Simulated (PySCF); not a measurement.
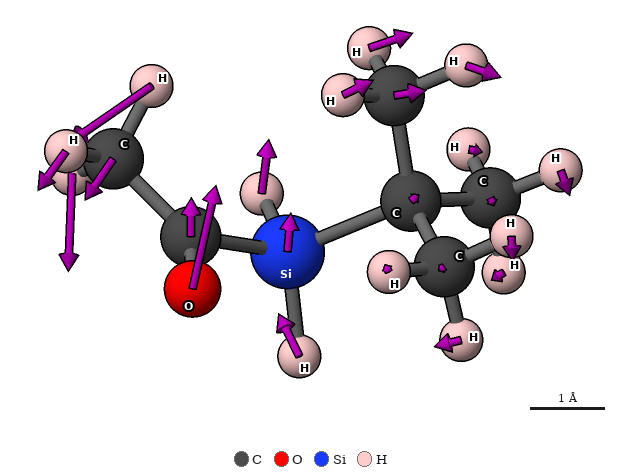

A relaxation of C6H14OSi. The starting structure is drawn; purple arrows show the displacements, at their true length. The two geometries are superimposed by the best rigid fit.

A ball-and-stick model, seen from a free direction.

The start comes from GFN2-xTB. Its atoms were then displaced at random by about 0.01 Å.

Method: PBE0-D3(BJ)/def2-SVP geometry optimisation, gas phase in PySCF 2.14.0, density-fitted response routines. 

What happened in the run?

After 21 geometry steps the energy has fallen by 0.234 eV. The largest move after the best rigid fit is that of an H atom, 1.53 Å. By element the largest moves are H 1.53 Å, O 1.48 Å, C 0.70 Å, Si 0.55 Å. Near-neighbour distances that change, for instance: C–Si 1.954 → 1.897 Å, C–Si 1.899 → 1.948 Å, H–Si 1.454 → 1.500 Å, C–H 1.072 → 1.100 Å. Bond angles that change, for instance: C–Si–C 106.4° → 111.1°, H–Si–H 112.1° → 107.5°, C–Si–H 108.5° → 111.5°. Among other motions, groups turn about C–Si by about 65°. Cost: 12 min on 1 thread of Arm Neoverse N1, on a shared host.
